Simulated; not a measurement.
# Metal on semiconductor: Si/ZnS/CoSi2, part 4 of 6

Wanted: barrier heights, local density of states and T(E) for Si/ZnS/CoSi2. The semiconductor is Si diamond(111), undoped, with its far face capped by hydrogen, and the metal is CoSi2 fluorite(111) turned by 180 degrees (type B), with ZnS wurtzite(0001) between them (whole bilayers). After relaxation the nearest pair at the metal is Si–Zn at 2.43 Å, along the normal. The common net has a side of 3.85 Å, which strains the semiconductor by -0.5 %, the layer between by +0.0 % and the metal by +1.6 %, against typed lattice constants near PBE's. The first steps treat the bulk crystals alone.

PBE DFT, plane waves, PAW files (the session's first sound run).

So far. Step 4 (Relaxation): The largest force component on a free atom ends at 0.038 eV/Å. The work functions of the outer faces are 3.82 and 4.05 eV.

### Step 5. The contact's transmission, atomic planes in the barrier 4, gap between the electrodes 8.74 Å

This step: PBE DFT, plane waves, PAW files; ballistic transmission by layer matching between semi-infinite leads.

System of this step: Si/ZnS/CoSi2. The cell holds 52 atoms: 38 Si, 2 S, 2 Zn, 9 Co and 1 H. Its edges and angles: a = 3.850 Å, b = 3.850 Å, c = 93.179 Å, α = 90.0°, β = 90.0°, γ = 120.0°. Regions: left electrode, 20 atoms (20 Si); barrier, 4 atoms (2 S and 2 Zn); right electrode, 27 atoms (18 Si and 9 Co). Vacuum lies along c.

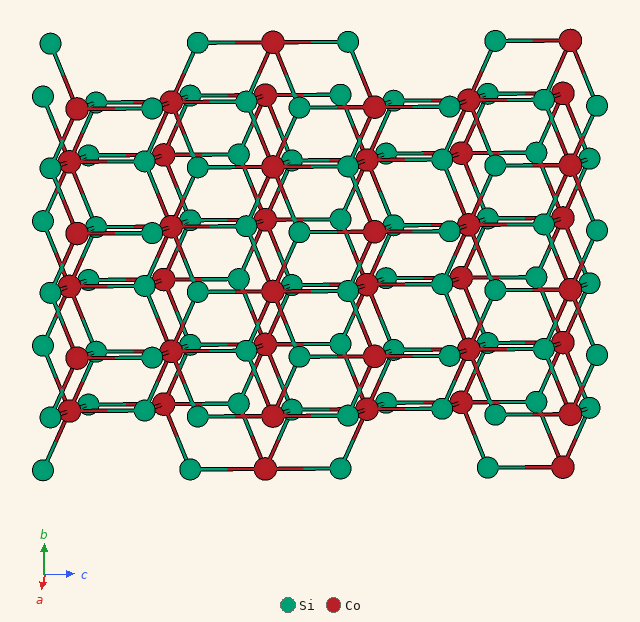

The cell of this step (silicon teal, sulfur orange, zinc purple, cobalt red, hydrogen green). Drawn is a stretch of 17 Å of the 65 Å that the atoms span along c, seen along the normal of the bc plane, with neighbouring cells across it.

The semiconductor is one lead and the metal the other. The lead's open channels mark its band edges against the Fermi level.

input.yaml reads:

```yaml
crystal:
  lattice:
    - [3.85, 0.0, 0.0]
    - [-1.925, 3.3341978046, 0.0]
    - [0.0, 0.0, 93.178940347]
  atoms:
    - { symbol: Si, position: [0.66666667, 0.33333333, 0.1663466009] }
    - { symbol: Si, position: [0.0, 0.0, 0.1748920598] }
    - { symbol: Si, position: [0.0, 0.0, 0.2003018335] }
    - { symbol: Si, position: [0.33333333, 0.66666667, 0.2088472925] }
    - { symbol: Si, position: [0.33333333, 0.66666667, 0.2342570662] }
    - { symbol: Si, position: [0.66666667, 0.33333333, 0.2428025251] }
    - { symbol: Si, position: [0.66666667, 0.33333333, 0.2682122988] }
    - { symbol: Si, position: [0.0, 0.0, 0.2767577578] }
    - { symbol: Si, position: [0.0, 0.0, 0.3021675314] }
    - { symbol: Si, position: [0.33333333, 0.66666667, 0.3107129904] }
    - { symbol: Si, position: [0.33333333, 0.66666667, 0.3361227641] }
    - { symbol: Si, position: [0.66666667, 0.33333333, 0.3446682231] }
    - { symbol: Si, position: [0.66666667, 0.33333333, 0.3700779967] }
    - { symbol: Si, position: [0.0, 0.0, 0.3786234557] }
    - { symbol: Si, position: [0.0, 0.0, 0.4040332294] }
    - { symbol: Si, position: [0.33333333, 0.66666667, 0.4125786883] }
    - { symbol: Si, position: [0.33333333, 0.66666667, 0.437988462] }
    - { symbol: Si, position: [0.66666667, 0.33333333, 0.446533921] }
    - { symbol: Si, position: [0.66666667, 0.33333333, 0.4718538137] }
    - { symbol: Si, position: [0.0, 0.0, 0.4794687135] }
    - { symbol: S, position: [0.0, 0.0, 0.5035743683] }
    - { symbol: Zn, position: [0.33333333, 0.66666667, 0.5130602383] }
    - { symbol: S, position: [0.33333333, 0.66666667, 0.5373511678] }
    - { symbol: Zn, position: [0.0, 0.0, 0.5471897128] }
    - { symbol: Si, position: [0.0, 0.0, 0.5732447041] }
    - { symbol: Co, position: [0.66666667, 0.33333333, 0.579630087] }
    - { symbol: Si, position: [0.33333333, 0.66666667, 0.5869686197] }
    - { symbol: Si, position: [0.66666667, 0.33333333, 0.6038963291] }
    - { symbol: Co, position: [0.33333333, 0.66666667, 0.6118564018] }
    - { symbol: Si, position: [0.0, 0.0, 0.6198164744] }
    - { symbol: Si, position: [0.33333333, 0.66666667, 0.6367441838] }
    - { symbol: Co, position: [0.0, 0.0, 0.6447042565] }
    - { symbol: Si, position: [0.66666667, 0.33333333, 0.6526643291] }
    - { symbol: Si, position: [0.0, 0.0, 0.6695920385] }
    - { symbol: Co, position: [0.66666667, 0.33333333, 0.6775521112] }
    - { symbol: Si, position: [0.33333333, 0.66666667, 0.6855121838] }
    - { symbol: Si, position: [0.66666667, 0.33333333, 0.7024398932] }
    - { symbol: Co, position: [0.33333333, 0.66666667, 0.7103999659] }
    - { symbol: Si, position: [0.0, 0.0, 0.7183600385] }
    - { symbol: Si, position: [0.33333333, 0.66666667, 0.7352877479] }
    - { symbol: Co, position: [0.0, 0.0, 0.7432478206] }
    - { symbol: Si, position: [0.66666667, 0.33333333, 0.7512078932] }
    - { symbol: Si, position: [0.0, 0.0, 0.7681356026] }
    - { symbol: Co, position: [0.66666667, 0.33333333, 0.7760956752] }
    - { symbol: Si, position: [0.33333333, 0.66666667, 0.7840557479] }
    - { symbol: Si, position: [0.66666667, 0.33333333, 0.8009834573] }
    - { symbol: Co, position: [0.33333333, 0.66666667, 0.8089435299] }
    - { symbol: Si, position: [0.0, 0.0, 0.8169036026] }
    - { symbol: Si, position: [0.33333333, 0.66666667, 0.833831312] }
    - { symbol: Co, position: [0.0, 0.0, 0.8417913846] }
    - { symbol: Si, position: [0.66666667, 0.33333333, 0.8497514573] }
    - { symbol: H, position: [0.66666667, 0.33333333, 0.1502485427] }
kpoints:
  mp_grid: { grid: [8, 8, 1] }
scf:
  occupations: { method: fermi_dirac, width: 0.1 }
  max_iter: 150
hamiltonian:
  xc: pbe
efield:
  axis: 3
  dipole_correction: true
output:
  transmission:
    kmesh: [12, 12]
    e_range: [-2.5, 2.5]
    de: 0.05
    leads: [[8, 10], [37, 40]]
  dos: { projected: true, e_range: [-6, 5], de: 0.05 }
  write_potential: true
  write_density: true
  volumetric_format: npy
  elf: true
```

Launch:

```
$ dft run input.yaml --threads 8 --pin off --max-ram 24576MiB --backend cpu --events-out ev --progress --plain --runs-dir out
```

Numbers of over 12 decimals in the logs are rounded to 6 here.

The log of the run:

```text
[...]
Crystal: 52 atoms, lattice volume = 1196.107 Å³
Basis set: ecut = 420 eV, 23387 PW (Γ)
Bands: 223, of which v1, the nominal top of the filled ones, is band 171 counted from 1 (170 counted from 0)
Symmetry: 6 space group operations
[...]
k-points: 10 of 64 (time reversal used)
[...]
SCF iter   1: F=—  HF=-78767.530761 eV  |F-HF|=—  |Δ(HF+E_count)|=         —  Δρ=5.83e-3  dr2=2.02e1  ethr=1.77e-3  p=-0.063 e·Å  D=-9.49e-3 V/Å  ΔV_dip=0.88 eV  dr2_dipole=9.65e0  V_vac-E_F(+/−)=4.58/3.70 eV  ⟨swp⟩=9.2  Hψ=12115  notcnv=0  defer=100
[...]
SCF iter  19: F=-78767.415253 eV  HF=-78767.415253 eV  |F-HF|=5.07e-8  |Δ(HF+E_count)|=   1.49e-7  Δρ=6.72e-7  dr2=4.57e-8  ethr=2.92e-11  p=-0.053 e·Å  D=-7.96e-3 V/Å  ΔV_dip=0.74 eV  dr2_dipole=2.18e-8  V_vac-E_F(+/−)=4.96/4.22 eV  ⟨swp⟩=17.9  Hψ=9093  notcnv=0
SCF 1 converged in 19 iterations: F = -78767.415253 eV  dr2 = 4.57e-8
[...]
transmission: 137 of 1311 steps passed
transmission: 265 of 1311 steps passed
[...]
transmission: 1311 of 1311 steps passed
WARN: The output density's exchange-correlation potential varies sharply where the density is thin. Do not read a vacuum level from v_tot or v_xc, or from such a field of the output density. On a cell that repeats whose density bears no net charge and no dipole along the vacuum's axis use v_es (v_loc + v_h of the components); under efield.dipole_correction with no amplitude use v_es + v_field, which holds any externa [...]
SCF converged after 19 iterations
Free energy (F): -78767.415253 eV
[...]
Internal energy: -78767.002262 eV  (E = F + TS)
E sigma→0 (E₀):  -78767.208757 eV
Entropy (-TS):   -0.412991 eV (-7.942 meV/atom)
Fermi energy:    5.116683 eV
Dipole field:    D = -0.008037 V/Å  (p = -0.053122 e·Å, saw-weighted, corrected)
Work function:   Φ+ = 4.9627 eV   Φ− = 4.2139 eV
[...]
--- Band table (eV; the first three rows and the last of 10) ---
  k-point 0: bands = [... 167 lower, 6.1276, 6.2518, 6.3323, 6.3627, 6.3627, 6.4419, 6.5726, 6.5793, ... 48 higher]
  k-point 1: bands = [... 167 lower, 5.8593, 6.0042, 6.0723, 6.2754, 6.4409, 6.5437, 6.5708, 6.6337, ... 48 higher]
  k-point 2: bands = [... 167 lower, 5.0535, 5.0727, 5.3666, 5.4313, 5.6886, 5.6929, 5.8425, 5.9841, ... 48 higher]
  k-point 9: bands = [... 167 lower, 4.3840, 4.5012, 4.5860, 4.6381, 4.6545, 4.6804, 4.7158, 5.1684, ... 48 higher]
--- Transmission ---
  basis      : 121 plane waves across, 69 finite elements along
  points     : 19, standing for a mesh of 12 x 12
  energies   : 101 from -2.500000 to 2.500000 eV about the Fermi level, 0.050000 eV apart; the leads are filled to 0.000000 eV, and channels, transmission and decay are at 0.000000 eV
  crystal 0  : Si2, at the sites [8, 10], period 3.1639 Å, over 30.06 Å; its Hamiltonian steps by up to 38.1 meV: too much for a lead, lay more layers or, if its atoms are ordered, name the step of that order
    offset         : up to 0.0000 Å between an atom of the period and one for which it stands
    channels       : 0.000000e0 a spin
    conductance    : none, the energies end too early or step too widely for 300 K: set another output.transmission.e_range or a lower de, or, where they end at an eighth of basis.ecutwfc, a higher one
    slowest decay  : 0.0920 /Å at (0.4167, 0.0000)
  crystal 1  : Si2Co1, at the sites [37, 40], period 3.0607 Å, over 25.51 Å; its Hamiltonian steps by up to 8.0 meV
[...]
channels       : 1.270833e0 a spin
[...]
slowest decay  : 0.0951 /Å at (0.4167, 0.0833)
  junction   : crystal 0 to crystal 1, 29.74 to 64.66 Å
    transmission   : 0.000000e0 a spin
[...]
```

The job ended after 3.2 min (8 threads of Arm Neoverse V2, shared host; peak memory 9.7 GiB).

Reading the cycles: dr2 is the Hartree energy of the density residual (eV), the measure of convergence; HF is the Harris–Foulkes estimate of the energy, which meets the free energy F at convergence.

Numbers from this step:

| Item | Value |
| --- | --- |
| free energy | -78767.4153 eV |
| Fermi energy | 5.117 eV |
| level to which the leads are filled | 0 eV from the Fermi level |
| transmission at the energy nearest the Fermi level, one spin | 0 |
| channels at the energy nearest the Fermi level, one spin | 0 |
| channels of the upper lead | 1.271 |
| step of the lead's Hamiltonian | 38.1 meV |
| potential step in the upper lead | 8 meV |
| work function, upper face | 4.963 eV |
| work function, lower face | 4.214 eV |
| dipole moment | -0.05312 e·Å |
| dipole field | -0.008037 V/Å |

One spin. The transmission, zone mean by energy, zero at the Fermi level:

```
energy (eV)  transmission, zone mean
    -2.5000                    0.253
    -2.2500                   0.0438
    -2.0000                   0.0139
    -1.7500                   0.0101
    -1.5000                   0.0152
    -1.2500                  0.00273
    -1.0000                  0.00122
    -0.7500                   8.2e-4
    -0.5000                   8.0e-5
    -0.2500                        0
     0.0000                        0
     0.2500                        0
     0.5000                  0.00286
     0.7500                  0.00267
     1.0000                  0.00455
     1.2500                   0.0522
     1.3000                   0.0756
     1.5000                   0.0714
     1.7500                    0.149
     1.9500                    0.230
     2.0000                    0.205
     2.2500                    0.285
     2.4500                    0.461
     2.5000                    0.434
```

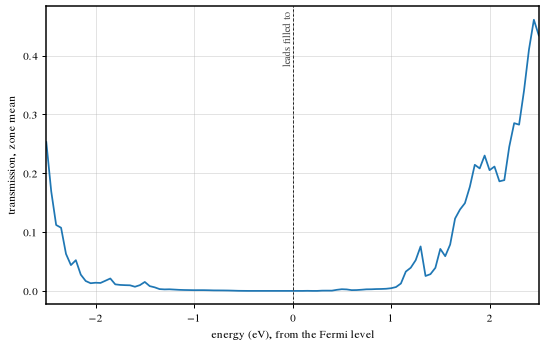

Transmission, zone mean, plotted against energy.

One spin. Table of open channels, zone mean by energy, zero at the Fermi level:

```
energy (eV)  lower lead  upper lead
    -2.5000        1.72        1.23
    -2.2500        1.55        1.23
    -2.0000        1.47        1.55
    -1.7500        1.13        1.83
    -1.5000       0.854        1.82
    -1.2500       0.646        1.51
    -1.0000       0.312        1.63
    -0.7500       0.146        1.88
    -0.5000      0.0208        1.79
    -0.2500           0        1.60
     0.0000           0        1.27
     0.2500      0.0417        1.15
     0.5000       0.333       0.979
     0.7500       0.583       0.736
     1.0000       0.833       0.597
     1.2500        1.28       0.639
     1.5000        1.57       0.694
     1.7500        2.03       0.924
     2.0000        2.28        1.26
     2.2500        2.03        1.63
     2.5000        1.83        1.83
```

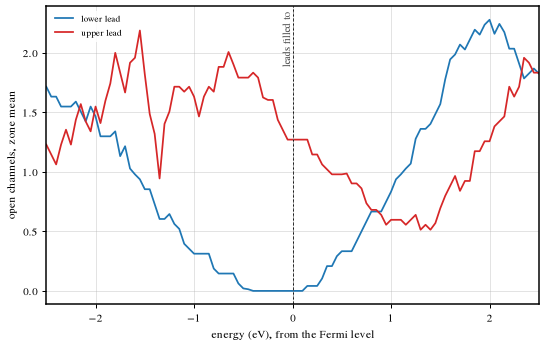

Open channels, zone mean against energy.

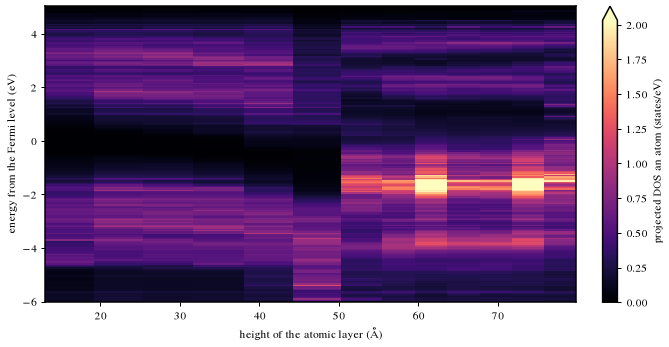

Projected DOS an atom over height of the atomic layer and energy from the Fermi level. Layers: H Si Si Si Si Si Si Si Si Si Si Si Si Si Si Si Si Si Si Si Si S Zn S Zn Si Co Si Si Co Si Si Co Si Si Co Si Si Co Si Si Co Si Si Co Si Si Co Si Si Co Si; projections on atoms miss part of the total, and the computed bands can run out at the top of the range; a column is the mean of 4 neighbouring layers, the last of those left over.

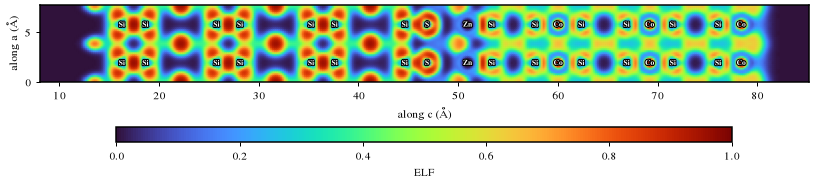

ELF in the ca plane at fractional y = 0.000, with atoms of Si and S and Zn and Co within 0.2 Å of it. It is the smooth field of the valence electrons, not physical close to the nuclei. The map starts off the cell's origin, so that atoms lie inside it. The far vacuum is left out of the map.

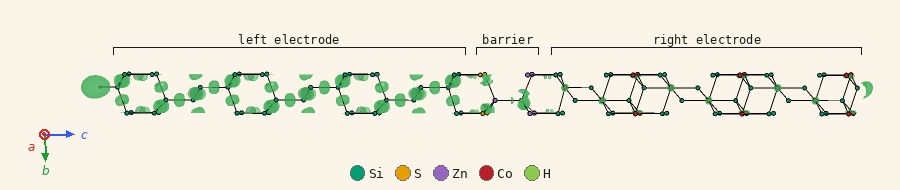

Surface of ELF = 0.85. H lies hidden behind other atoms in this view.

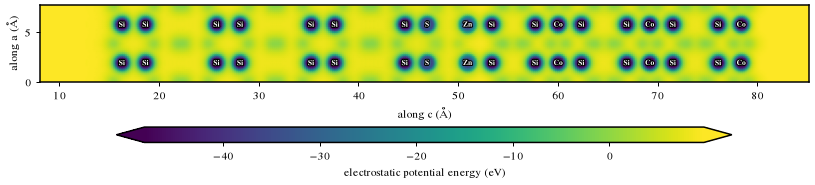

Electrostatic potential energy in the ca plane at fractional y = 0.000, with atoms of Si and S and Zn and Co within 0.2 Å of it. With pseudopotentials it is smooth inside the atoms' cores, unlike the true potential. The map starts off the cell's origin, so that atoms lie inside it. The far vacuum is left out of the map.

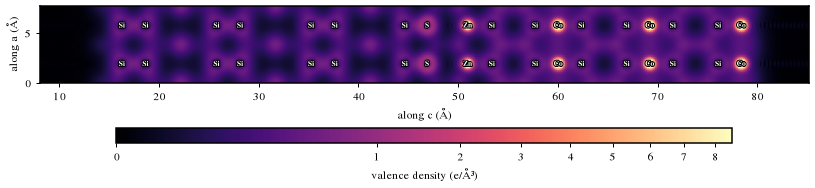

Valence density in the ca plane at fractional y = 0.000, with atoms of Si and S and Zn and Co within 0.2 Å of it. It is the smooth field of the valence electrons, not physical close to the nuclei. The map starts off the cell's origin, so that atoms lie inside it. The colour scale is stretched toward low values. The far vacuum is left out of the map.

The semiconductor's channels close between -0.45 and +0.15 eV. In the worse lead the potential repeats within 38 meV, which the program flags as too much for a lead, so the lead is short or a field runs through it.

[end of part 4 of 6]

[Logs are printed without paths, hosts, clocks, repeated set-up lines and the standing remarks that a program may print on its own settings, such as how far it seeks lower states.]

[Hosts, paths, dates, database ids (printed as entryN), source tags and the programs' standing remarks are cut or masked in the printed files.]
